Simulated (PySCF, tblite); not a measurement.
# C₄H₁₀AsBO: geometry, infrared bands and NMR shifts

What infrared bands and NMR shifts should C₄H₁₀AsBO (`C=C[C@@H](C)B(O)[AsH2]`) show?

The runs use tblite 0.8.0 and PySCF 2.14.0, with density-fitted response routines of our own; the level of theory stands in each step. All values are computed, except where a source is named. Atoms are numbered from 0 throughout.

### Step 1. Starting geometry

17 atoms, charge 0, multiplicity 1; geometry from: force field or distance geometry start.

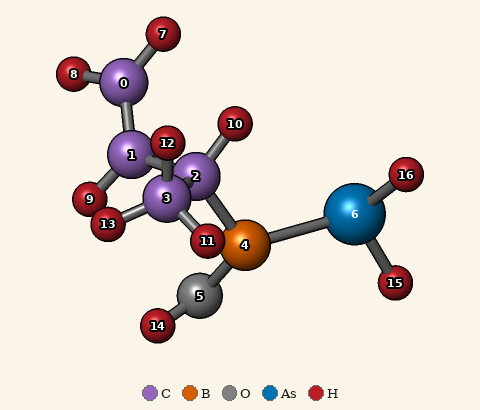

The starting geometry (carbon purple, boron orange, oxygen grey, arsenic blue, hydrogen red), atoms numbered.

### Step 2. Geometry optimisation with GFN2-xTB

The job: settings as JSON, then the geometry in Å.

```
{"job": {"kind": "relax", "xc": "GFN2-xTB", "basis": "xTB"}, "charge": 0, "multiplicity": 1}
C     -1.226800     1.408100     1.555300
C     -0.943800     0.971800     0.327200
C     -0.345200    -0.358400     0.051900
C     -1.250100    -1.265600    -0.730900
B      1.051700    -0.095800    -0.666800
O      1.135300     1.157600    -1.459600
As     2.720200    -0.462000     0.466200
H     -1.055800     0.817900     2.447200
H     -1.662100     2.415600     1.622400
H     -1.143900     1.620700    -0.507400
H     -0.155400    -0.854300     1.034100
H     -0.648400    -1.964200    -1.337000
H     -1.852000    -1.900200     0.001800
H     -1.903900    -0.698700    -1.398500
H      0.527500     1.185000    -2.218400
H      4.024000    -0.085800    -0.278200
H      2.721600    -1.879700     1.081000
```

Command:

```sh
$ OMP_NUM_THREADS=1 python probes_run.py task.json out
```

The driver reads the jobs from task.json and runs them one after another.

What it wrote:

```text
step      E/eV     max force
  0    -578.43855    2.778
  1    -578.79549    1.990
  2    -579.06665    2.824
  3    -579.30399    1.660
  4    -579.71418    1.819
  5    -579.83670    1.243
  6    -579.92193    0.747
  7    -579.96953    0.554
  8    -579.98038    0.488
  9    -579.99379    0.310
 10    -580.00442    0.418
 11    -580.01942    0.434
 12    -580.03157    0.471
 13    -580.04451    0.332
 14    -580.05643    0.321
 15    -580.06786    0.339
 16    -580.07754    0.282
 17    -580.08588    0.226
 18    -580.09367    0.253
 19    -580.10128    0.225
 20    -580.10834    0.321
 21    -580.11476    0.287
 22    -580.12082    0.168
 23    -580.12725    0.243
 24    -580.13407    0.253
 25    -580.14054    0.238
 26    -580.14607    0.186
 27    -580.15104    0.190
 28    -580.15594    0.212
 29    -580.16076    0.247
 30    -580.16538    0.206
 31    -580.16955    0.133
 32    -580.17287    0.134
 33    -580.17499    0.128
 34    -580.17635    0.076
 35    -580.17734    0.068
 36    -580.17807    0.064
 37    -580.17866    0.071
 38    -580.17931    0.082
 39    -580.18025    0.095
 40    -580.18160    0.106
 41    -580.18268    0.076
 42    -580.18362    0.072
 43    -580.18445    0.076
 44    -580.18536    0.092
 45    -580.18631    0.079
 46    -580.18721    0.064
 47    -580.18804    0.065
 48    -580.18886    0.080
 49    -580.18969    0.088
 50    -580.19050    0.070
 51    -580.19131    0.060
 52    -580.19217    0.073
 53    -580.19319    0.092
 54    -580.19436    0.082
 55    -580.19575    0.085
 56    -580.19662    0.061
 57    -580.19743    0.056
 58    -580.19795    0.052
 59    -580.19840    0.047
 60    -580.19872    0.039
 61    -580.19896    0.039
 62    -580.19914    0.037
 63    -580.19933    0.032
 64    -580.19952    0.029
 65    -580.19964    0.022
 66    -580.19972    0.020
 67    -580.19978    0.019
 68    -580.19985    0.022
 69    -580.19992    0.024
 70    -580.19999    0.017
 71    -580.20005    0.017
 72    -580.20013    0.020
 73    -580.20021    0.029
 74    -580.20033    0.033
 75    -580.20046    0.029
 76    -580.20059    0.026
 77    -580.20071    0.026
 78    -580.20082    0.026
 79    -580.20094    0.029
 80    -580.20110    0.027
 81    -580.20123    0.024
 82    -580.20133    0.022
 83    -580.20140    0.022
 84    -580.20149    0.025
 85    -580.20163    0.030
 86    -580.20180    0.036
 87    -580.20197    0.037
 88    -580.20214    0.042
 89    -580.20237    0.043
 90    -580.20271    0.045
 91    -580.20313    0.058
 92    -580.20354    0.052
 93    -580.20392    0.058
 94    -580.20436    0.054
 95    -580.20492    0.061
 96    -580.20543    0.052
 97    -580.20576    0.039
 98    -580.20597    0.035
 99    -580.20623    0.053
100    -580.20663    0.065
101    -580.20717    0.066
102    -580.20743    0.164
103    -580.20826    0.073
104    -580.20893    0.073
105    -580.21173    0.112
106    -580.21321    0.152
107    -580.21522    0.155
108    -580.21268    0.294
109    -580.21773    0.100
110    -580.21858    0.099
111    -580.22025    0.160
112    -580.22132    0.101
113    -580.22230    0.074
114    -580.22271    0.047
115    -580.22289    0.050
116    -580.22320    0.045
117    -580.22355    0.042
118    -580.22374    0.040
119    -580.22398    0.035
120    -580.22415    0.029
121    -580.22426    0.029
122    -580.22436    0.032
123    -580.22455    0.038
124    -580.22484    0.044
125    -580.22524    0.053
126    -580.22573    0.057
127    -580.22635    0.056
128    -580.22725    0.063
129    -580.22855    0.085
130    -580.23005    0.104
131    -580.23145    0.089
132    -580.23269    0.084
133    -580.23386    0.090
134    -580.23500    0.084
135    -580.23652    0.097
136    -580.23729    0.080
137    -580.23815    0.078
138    -580.23891    0.103
139    -580.23955    0.060
140    -580.24008    0.058
141    -580.24048    0.042
142    -580.24084    0.039
143    -580.24128    0.063
144    -580.24176    0.055
145    -580.24219    0.055
146    -580.24255    0.040
147    -580.24281    0.037
148    -580.24307    0.049
149    -580.24323    0.041
150    -580.24345    0.033
151    -580.24357    0.034
152    -580.24376    0.038
153    -580.24396    0.050
154    -580.24423    0.046
155    -580.24455    0.040
156    -580.24485    0.037
157    -580.24506    0.029
158    -580.24519    0.022
159    -580.24529    0.026
160    -580.24537    0.022
161    -580.24542    0.019
162    -580.24545    0.012
163    -580.24546    0.008
```

The steps of the relaxation: (not every step is listed)

```csv
step,energy from step 0 (eV),largest force (eV/Å)
0,0.0000,2.7776
1,-0.3569,1.9900
2,-0.6281,2.8239
3,-0.8654,1.6602
4,-1.2756,1.8186
5,-1.3981,1.2435
6,-1.4834,0.7469
7,-1.5310,0.5542
8,-1.5418,0.4881
23,-1.6887,0.2427
38,-1.7408,0.0819
53,-1.7546,0.0916
68,-1.7613,0.0225
83,-1.7629,0.0223
98,-1.7674,0.0348
113,-1.7838,0.0737
128,-1.7887,0.0626
143,-1.8027,0.0628
158,-1.8066,0.0220
159,-1.8067,0.0257
160,-1.8068,0.0224
161,-1.8069,0.0187
162,-1.8069,0.0122
163,-1.8069,0.0081
```

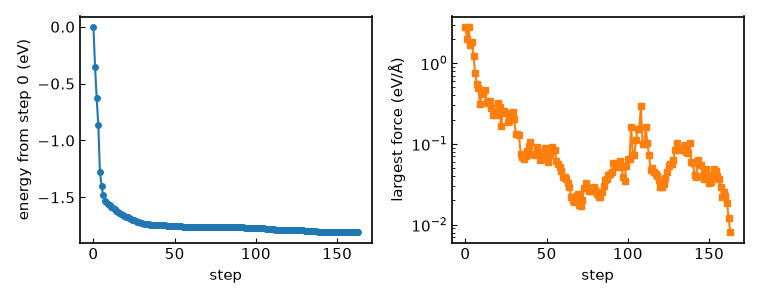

Energy and largest force along the relaxation.

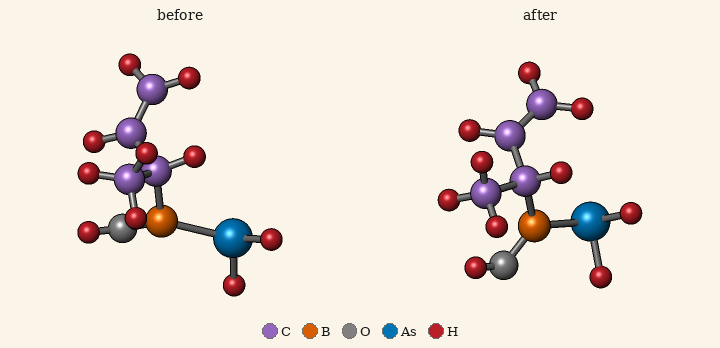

The geometry before (left) and after (right).

Distances of close pairs at the start and the end, largest changes first:

```csv
bond,before (Å),after (Å),change (Å)
B4–O5,1.485,1.332,-0.154
C3–H12,1.141,1.089,-0.052
As6–H15,1.548,1.498,-0.050
As6–H16,1.545,1.505,-0.040
C2–C3,1.502,1.533,+0.031
C0–H8,1.100,1.077,-0.023
C2–B4,1.593,1.614,+0.021
C2–H10,1.117,1.097,-0.019
```

The end geometry stands in the next job.

### Step 3. Harmonic vibrations with GFN2-xTB

The job: settings as JSON, then the geometry in Å.

```
{"job": {"kind": "ir", "xc": "GFN2-xTB", "basis": "xTB"}, "charge": 0, "multiplicity": 1}
C     -0.814328     1.226800     1.814155
C     -1.027411     0.802075     0.580077
C     -0.409360    -0.430533    -0.013394
C     -1.315791    -1.035747    -1.091130
B      1.048766     0.011841    -0.545562
O      1.344268     0.093470    -1.841413
As     2.496017     0.634600     0.738829
H     -0.199622     0.667682     2.504947
H     -1.254972     2.134069     2.190878
H     -1.648921     1.380636    -0.092737
H     -0.280147    -1.167047     0.789523
H     -0.856623    -1.921152    -1.529966
H     -2.274208    -1.329037    -0.666131
H     -1.513040    -0.313871    -1.884557
H      0.669974    -0.149633    -2.481687
H      3.601497     0.018957    -0.063178
H      2.426903    -0.611081     1.581435
```

What it wrote:

```text
mode    cm-1     km/mol
  1      31.4      0.70
  2      76.5      0.25
  3     101.8      0.13
  4     123.6      0.06
  5     176.0      1.22
  6     220.7      0.34
  7     247.4      0.87
  8     264.5      4.95
  9     289.7      0.57
 10     406.1      3.11
 11     446.6      3.87
 12     565.5     17.07
 13     629.5      9.49
 14     666.1     59.99
 15     696.6    103.98
 16     709.4     55.86
 17     820.4     45.55
 18     875.7     20.40
 19     907.5     14.62
 20     981.9      3.53
 21    1008.7      6.81
 22    1011.7     95.02
 23    1021.4    177.29
 24    1038.1    175.90
 25    1109.5     23.00
 26    1160.6     32.31
 27    1197.3     24.68
 28    1273.5     83.60
 29    1289.0    144.44
 30    1305.8      4.76
 31    1407.1      2.23
 32    1410.2      0.08
 33    1508.6      0.76
 34    1519.7      3.01
 35    1694.1     21.63
 36    1882.8    741.64
 37    1935.8    710.80
 38    2905.4     41.31
 39    2994.0     44.87
 40    3008.2     41.86
 41    3023.6     31.91
 42    3039.6     39.66
 43    3064.0     47.25
 44    3117.5     45.56
 45    3515.0     12.84
```

Which atoms move in the most intense modes:

```csv
cm⁻¹,km/mol,atoms
697,104.0,"H16 55 %, H14 36 %"
1012,95.0,"H16 35 %, H15 34 %"
1021,177.3,"H12 18 %, H10 16 %, H16 13 %, H15 13 %"
1038,175.9,"H14 54 %, B4 21 %"
1274,83.6,"H9 29 %, H10 23 %, B4 14 %"
1289,144.4,"B4 50 %, O5 21 %, H10 17 %"
1883,741.6,H16 99 %
1936,710.8,H15 99 %
```

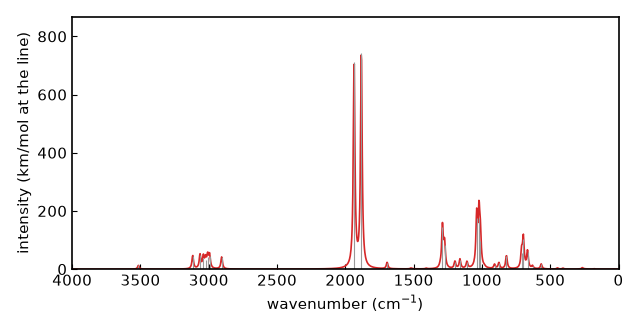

The infrared spectrum from these modes, unscaled. Lines are broadened to a width of 14 cm⁻¹ (Lorentzian).

### Step 4. Nuclear shieldings: PBE0/pcSseg-1

The job, as its differences from that of step 3:

```diff
@@ -1,2 +1,2 @@
-{"job": {"kind": "ir", "xc": "GFN2-xTB", "basis": "xTB"}, "charge": 0, "multiplicity": 1}
+{"job": {"kind": "nmr", "xc": "PBE0", "basis": "pcSseg-1"}, "charge": 0, "multiplicity": 1}
 C     -0.814328     1.226800     1.814155
```

Method: GIAO PBE0/pcSseg-1 NMR shielding, non-relativistic, gas phase.

What it wrote:

```text
coarse grid: 63136 points
cycle   1  E = -2493.4643894701  dE = -1.087e-01  |g| = 9.414e-01  |ddm| = 3.692e+00
cycle   2  E = -2493.3847191105  dE =  7.967e-02  |g| = 1.057e+00  |ddm| = 1.245e+00
cycle   3  E = -2493.5611397836  dE = -1.764e-01  |g| = 2.339e-01  |ddm| = 8.785e-01
cycle   4  E = -2493.5704178001  dE = -9.278e-03  |g| = 5.160e-02  |ddm| = 1.797e-01
cycle   5  E = -2493.5709087895  dE = -4.910e-04  |g| = 1.171e-02  |ddm| = 5.463e-02
cycle   6  E = -2493.5709434268  dE = -3.464e-05  |g| = 3.978e-03  |ddm| = 1.708e-02
cycle   7  E = -2493.5709472172  dE = -3.790e-06  |g| = 1.344e-03  |ddm| = 4.349e-03
final grid: 134048 points
cycle   8  E = -2493.5709557796  dE =  7.019e-07  |g| = 2.229e-03  |ddm| = 3.982e-03
cycle   9  E = -2493.5709531404  dE =  2.639e-06  |g| = 3.891e-03  |ddm| = 4.709e-03
cycle  10  E = -2493.5709570549  dE = -3.914e-06  |g| = 1.751e-04  |ddm| = 3.067e-03
cycle  11  E = -2493.5709570632  dE = -8.292e-09  |g| = 2.696e-05  |ddm| = 1.977e-04
cycle  12  E = -2493.5709570633  dE = -1.155e-10  |g| = 8.940e-06  |ddm| = 2.524e-05
converged SCF energy = -2493.5709570633

GIAO shielding tensors (ppm)
atom      isotropic    diamagn.    paramagn.     s11        s22        s33       span
  0 C       62.029     254.537    -192.508    -51.834     77.541    160.379    212.214
  1 C       38.534     258.616    -220.082    -81.290     53.773    143.120    224.410
  2 C      146.141     252.838    -106.697    122.528    154.016    161.878     39.350
  3 C      173.146     248.072     -74.926    159.069    172.557    187.812     28.743
  4 B       40.724     191.506    -150.782    -11.193     43.741     89.626    100.819
  5 O      143.694     384.014    -240.321      5.605    113.085    312.392    306.787
  6 As    1894.158    2878.093    -983.935   1720.734   1930.285   2031.453    310.719
  7 H       26.089      32.604      -6.515     21.627     26.176     30.463      8.837
  8 H       26.228      29.482      -3.255     23.232     25.633     29.818      6.586
  9 H       26.104      33.106      -7.002     23.437     25.614     29.262      5.825
 10 H       29.223      34.509      -5.286     25.180     30.512     31.975      6.795
 11 H       30.755      30.828      -0.073     26.391     28.393     37.480     11.089
 12 H       30.349      29.861       0.488     25.881     28.116     37.051     11.170
 13 H       30.955      31.977      -1.022     27.315     29.215     36.335      9.020
 14 H       25.147      31.907      -6.760     19.535     24.053     31.854     12.319
 15 H       29.628      29.524       0.104     22.233     24.727     41.925     19.692
 16 H       29.565      30.617      -1.051     22.251     25.923     40.522     18.271
```

Wall time 32 s (1 thread of Intel Xeon Platinum 8488C, shared host); peak memory 1 GiB.

Shifts follow as δ = σ(reference) − σ, with reference shieldings (ppm) from runs at the same level and on the same kind of geometry: 1H TMS 31.72, 13C TMS 186.9, 17O H2O 336.1, 11B BF3·OEt2 100.1, 75As AsH3 1989. The references are single molecules in the gas phase, so shifts against H2O, NH3, PH3, H3PO4 or CFCl3 are not on the usual liquid scales and can be off by tens of ppm. Shifts against hydride references such as AlH4− lie on their own scale. Atoms listed in one row are averaged.

```csv
atoms,environment,σ (ppm),δ (ppm)
C1,alkene CH,38.5,148.4
C0,terminal =CH2 carbon,62.0,124.9
C2,allylic sp3 CH bonded to B,146.1,40.8
C3,methyl carbon,173.1,13.8
H14,hydrogen on an oxygen bonded to B,25.15,6.57
H7,hydrogen on a terminal =CH2 carbon,26.09,5.63
H9,hydrogen on an alkene CH,26.10,5.61
H8,hydrogen on a terminal =CH2 carbon,26.23,5.49
H10,hydrogen on an allylic sp3 CH bonded to B,29.22,2.49
"H15, H16",hydrogen on an arsenic bonded to B,29.60,2.12
"H11, H12, H13",hydrogen on a methyl carbon,30.69,1.03
B4,"boron bonded to C, As, O",40.7,59.3
O5,"oxygen bonded to B, H",143.7,192.4
As6,"arsenic bonded to B, 2 H",1894,95
```

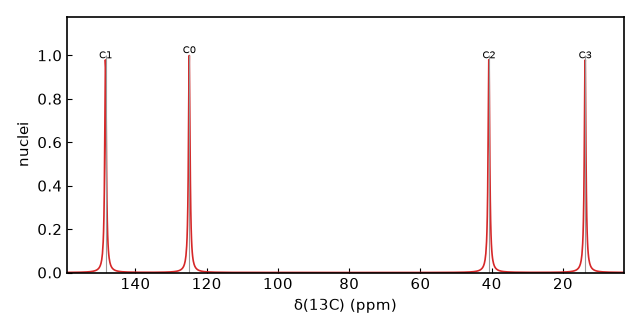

13C lines at the computed shifts, without couplings. Lines are broadened to a width of 0.54 ppm (Lorentzian).

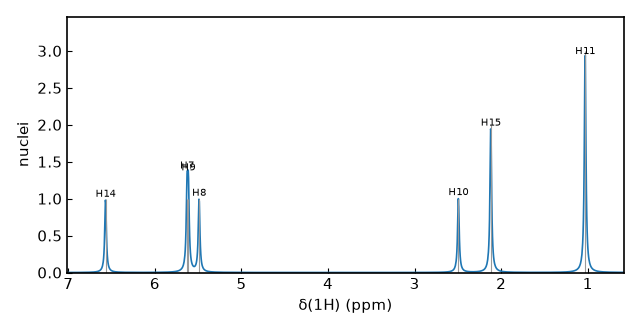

1H lines at the computed shifts, without couplings. Lines are broadened to a width of 0.02 ppm (Lorentzian).

Charges from the same density, by scheme (e):

```csv
atoms,Mulliken,IAO,Hirshfeld,ESP fit
C0,-0.13,-0.32,-0.11,-0.72
C1,-0.23,-0.12,-0.04,0.11
C2,-0.47,-0.27,-0.10,0.01
C3,-0.25,-0.42,-0.12,-0.57
B4,0.53,0.23,0.16,0.36
O5,-0.36,-0.49,-0.23,-0.54
As6,-0.26,0.07,0.03,-0.22
```

IAO charges:

C0 -0.32; C1 -0.12; C2 -0.27; C3 -0.42; B4 0.23; O5 -0.49; As6 0.07; H7 0.14; H8 0.15; H9 0.14; H10 0.15; H11 0.14; H12 0.15; H13 0.12; H14 0.36; H15 -0.02; H16 -0.03

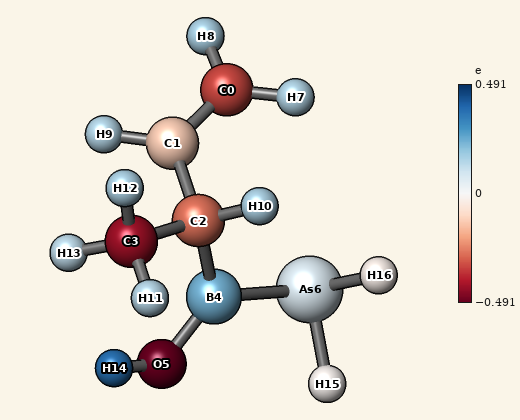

IAO charges, as colours on the atoms.

Mayer bond orders: C0–C1 1.98, C1–C2 0.99, C2–C3 1.05, C2–B4 0.86, B4–O5 1.34, B4–As6 0.97.

### Step 5. Summary of results

| quantity | value |
| --- | --- |
| strongest single infrared mode (GFN2-xTB) | 1883 cm⁻¹, 742 km/mol |
| zero-point energy (GFN2-xTB) | 81.0 kcal/mol |
| 13C shifts against TMS (PBE0/pcSseg-1) | 148.4, 124.9, 40.8, 13.8 ppm |
| 1H shifts against TMS (PBE0/pcSseg-1, means over atoms taken as alike) | 6.57, 5.63, 5.61, 5.49, 2.49, 2.12, 1.03 ppm |
| 11B shifts against BF3·OEt2 (PBE0/pcSseg-1) | 59.3 ppm |
| 17O shifts against H2O (PBE0/pcSseg-1) | 192.4 ppm |
| 75As shifts against AsH3 (PBE0/pcSseg-1) | 95 ppm |

In words: Over 163 steps the energy fell by 1.807 eV; of the close pairs, B4–O5 changed most, 1.485 to 1.332 Å. All 45 modes are real, so the xTB geometry is a minimum. The strongest single mode, at 1883 cm⁻¹, moves mainly H16. GFN2-xTB is a fitted tight-binding method: band positions and strengths are rough. Its intensities can rank the bands wrongly. C1 (alkene CH) lies farthest downfield among carbon, at 148.4 ppm; as expected for a trigonal carbon in a double bond. Spin-orbit coupling is left out, which matters for shieldings and couplings at and beside the heavy atoms.
